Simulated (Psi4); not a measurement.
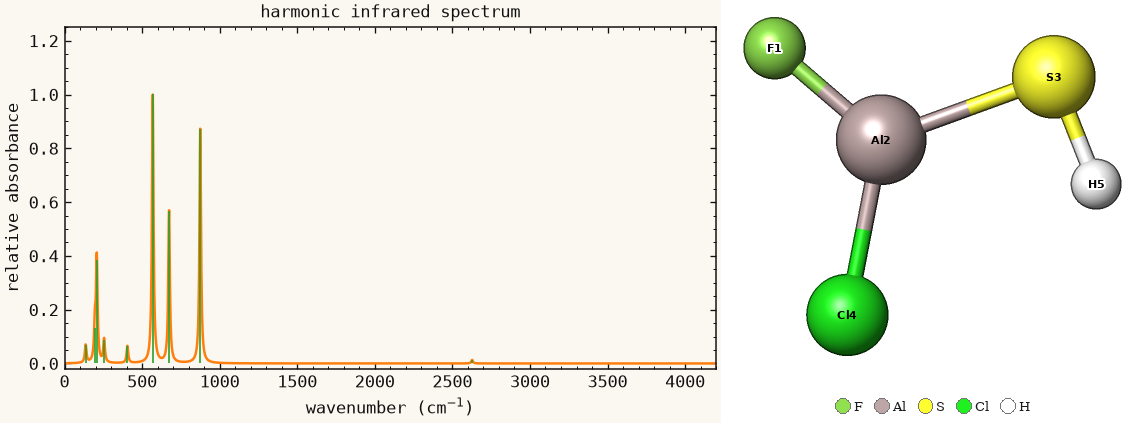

Infrared spectrum of AlHSClF, SMILES [F][Al]([SH])[Cl], singlet. Unscaled harmonic wavenumbers and double-harmonic intensities, PBE/6-31G(d,p) (dispersion D3(BJ)), Psi4, at a geometry relaxed at this level, isolated molecule. Lorentzian lines of 12 cm⁻¹ full width. Close modes add up in the curve.

### Which lines are the most intense?

568.7 cm⁻¹ (118.8 km/mol), 874.8 cm⁻¹ (103.3 km/mol) and 673.9 cm⁻¹ (67.2 km/mol).

### Which is the highest mode?

2627.4 cm⁻¹ (1.6 km/mol).

### List the modes.

| cm⁻¹ | km/mol |
| --- | --- |
| 136.3 | 8.0 |
| 195.9 | 15.6 |
| 208.0 | 45.7 |
| 255.3 | 10.5 |
| 405.5 | 7.6 |
| 568.7 | 118.8 |
| 673.9 | 67.2 |
| 874.8 | 103.3 |
| 2627.4 | 1.6 |

Note: double-zeta basis.

The Psi4 run behind this (5 atoms in its input) took 2.8 min of wall time on one thread of AMD EPYC 7R43 (Zen 3). The host was shared with other jobs.
